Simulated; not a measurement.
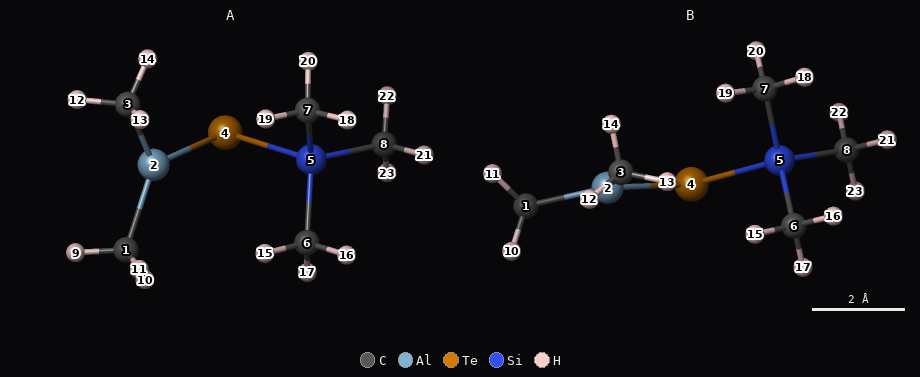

Two geometries of C5H15AlSiTe, drawn at one scale. One is the start of a relaxation, the other its converged end. The picture is a ball-and-stick view, seen at a tilt.

Theory: RKS PBE0-D4/def2-TZVP. (force threshold 0.005 eV/Å; at most 150 steps)

Which geometry has the lower energy?

Answer. Structure B is the relaxed one. The start comes from PBE-D4/def2-SVP. Over 48 accepted moves (52 points after the start) the energy falls by 6.32 kcal/mol. Largest force component: 0.52 eV/Å at the start, 0.0017 eV/Å at the end. The line search rejected the trial steps at points 10, 36, 45, 47 of the run, counted from 0. The forces were under the threshold at step 15 (counted from 0), but the run went on from there. The largest move after the best rigid fit is that of H11, 3.45 Å. Largest moves by element: H 3.45 Å, C 1.82 Å, Te 1.16 Å, Al 0.52 Å, Si 0.22 Å. Some distances before and after: Al2–Te4 2.580 → 2.529 Å, Te4–Si5 2.548 → 2.517 Å, Si5–C6 1.895 → 1.872 Å, C1–H11 1.113 → 1.095 Å. Bond angles that change, for instance: Al2–Te4–Si5 85.3° → 98.7°, C1–Al2–Te4 120.2° → 116.0°, Al2–C3–H13 110.8° → 114.4°. Among other motions, groups turn about C1–Al2 by about 110°, Al2–C3 by about 95°, Al2–Te4 by about 90°. The run took about 120 s of wall time on a shared GPU.

Hardware: one NVIDIA H100 GPU, with 4 threads (processor not recorded). The GPU was shared, and the program was a development build.
